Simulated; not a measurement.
C$_{4}$H$_{5}$ (charge −1)

The calculation's input:

```
crystal:
  periodic: [false, false, false]
  atoms:
    - {symbol: C, position_ang: [0.068282, 1.689913, -0.937689]}
    - {symbol: C, position_ang: [-0.308294, 0.584682, -0.415259]}
    - {symbol: C, position_ang: [-0.627639, -0.642914, 0.027149]}
    - {symbol: C, position_ang: [0.280920, -1.475611, 0.884965]}
    - {symbol: H, position_ang: [-1.581892, -1.086790, -0.258921]}
    - {symbol: H, position_ang: [-0.142949, 2.629281, -0.418820]}
    - {symbol: H, position_ang: [1.218602, -0.939862, 1.061911]}
    - {symbol: H, position_ang: [0.547523, -2.443933, 0.426035]}
    - {symbol: H, position_ang: [-0.140925, -1.717718, 1.876084]}
basis:
  gaussian: {orbitals: "def2-TZVPPD.json"}
total_charge: -1
hamiltonian: {xc: pbe0, dispersion: d4}
output: {orbitals: {seedname: orbitals}}
```

Command:

```sh
dft run in.yaml --threads 2 --pin off --events-out ev --progress --plain --max-ram 4352MiB
```

Geometry: PBE0-D4/def2-TZVPD; the highest occupied orbital lies above zero, a sign that basis and functional describe the outermost electron poorly.

Level of theory: RKS PBE0-D4/def2-TZVPPD.

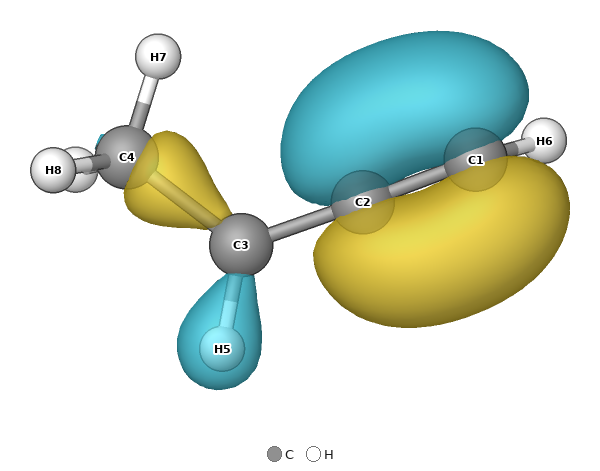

Figure 1. The HOMO−1 at ±0.15 Å⁻³ᐟ² (yellow and cyan are the two phases), seen across its widest extent.

**Describe this orbital and give its energy.**

By Hirshfeld shares it lies mainly on C1 (about 45 %), C2 (about 40 %) and C3 (about 5 %); π-bonding across C1–C2. Its energy is −1.38 eV.

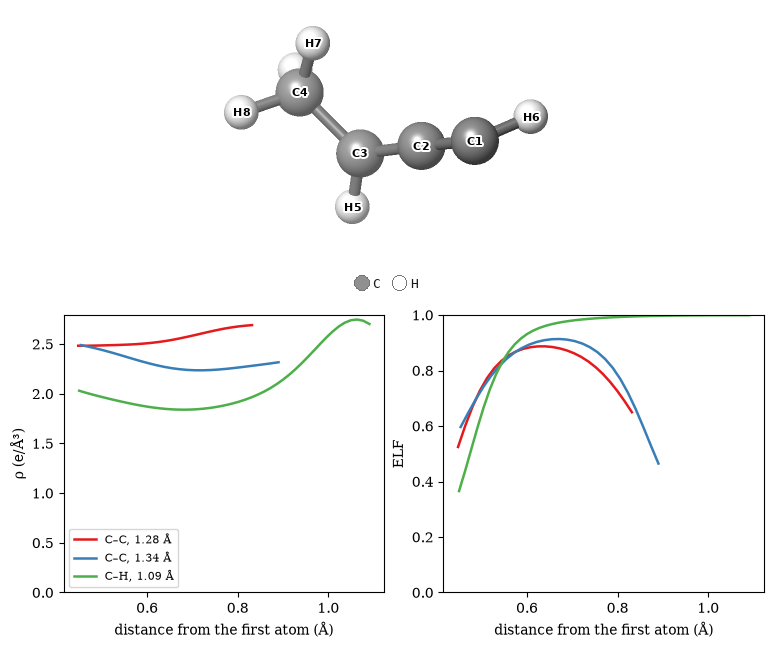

Figure 2. Electron density and ELF along straight lines between neighbouring atoms. The curves leave out the atomic cores. The structure is drawn too.

**What can be read from the curves?**

C–C (1.28 Å): ρ at the midpoint is about 2.5 e/Å³; the ELF peaks at about 0.90 between the atoms; a multiple bond.
C–C (1.34 Å): ρ at the midpoint is about 2.2 e/Å³; the ELF peaks at about 0.90 between the atoms; a multiple bond.
C–H (1.09 Å): ρ is about 1.9 e/Å³ halfway; the ELF climbs to about 1 towards the hydrogen, as it does in any bond to H; an ordinary covalent bond to hydrogen.

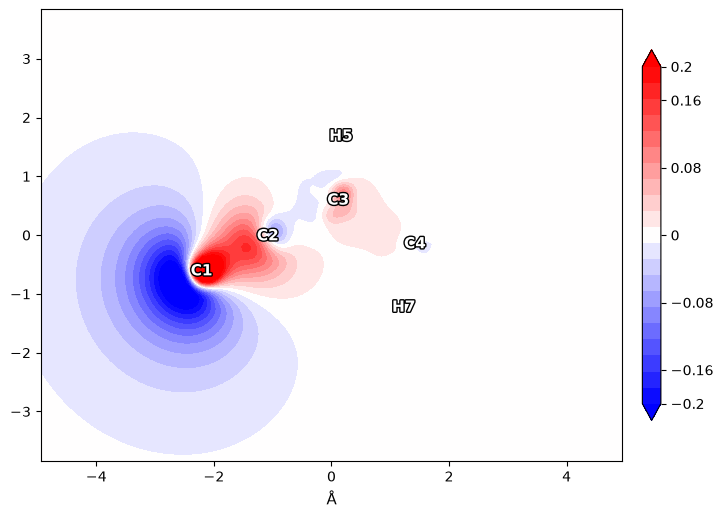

Figure 3. The HOMO on the plane of atoms C3, C4 and H7 (values in Å⁻³ᐟ²; the overall sign is arbitrary).

**Where does this orbital lie, and at what energy?**

By Hirshfeld shares it lies mainly on C1 (about 45 %), C3 (about 30 %) and C2 (about 10 %). Its energy is 0.64 eV.

Run time: the PBE0-D4/def2-TZVPPD run behind this (9 atoms in its input) took 1.6 s of wall time on 2 threads of AMD EPYC 9B45. The host was shared with other jobs. The program was a development build.
